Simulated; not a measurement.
# Layer-resolved density of states of Mg/W(100)

The density of states of Mg/W(100), projected onto the atoms of each layer (LDA, 5 × 5 k-points in the plane). Symbols along the top name the layers, the dashed line is the Fermi level. The brightest or darkest 1 % of values share one colour.

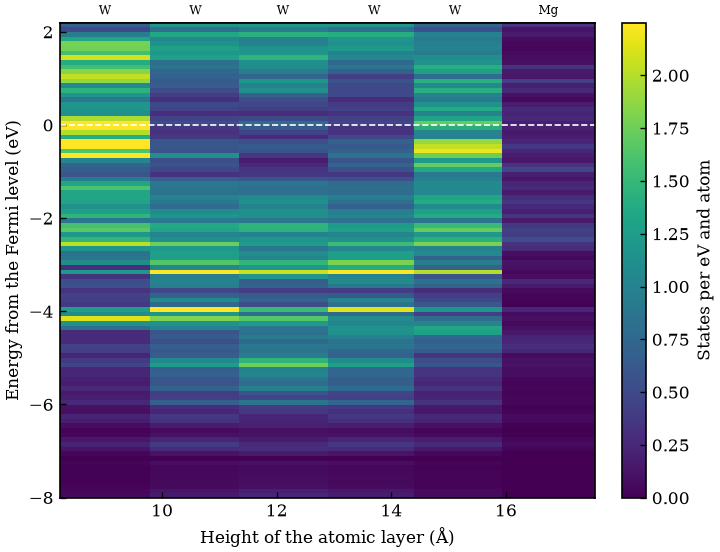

Within 1 eV of the Fermi level the W layer at 9.0 Å has the most states, 1.60 per eV and atom, and the Mg layer at 16.7 Å (one atom a cell, where full layers have four) the fewest, 0.23. There is one Mg atom to 39.9 Å² of surface. Mg sits on the upper face alone, in hollows; whether it would rather sit elsewhere isn't told here. The lower face is bare. Only some of the empty bands were computed, so the map stops below the last of them and may lack states near its top. Spin–orbit coupling is left out.

Measured cost: 2.9 min on 8 threads of Arm Neoverse V2, shared host (relaxation of atoms and DOS, LDA, MgW20, 21 atoms, k-mesh 5×5×1, cutoff 420 eV).
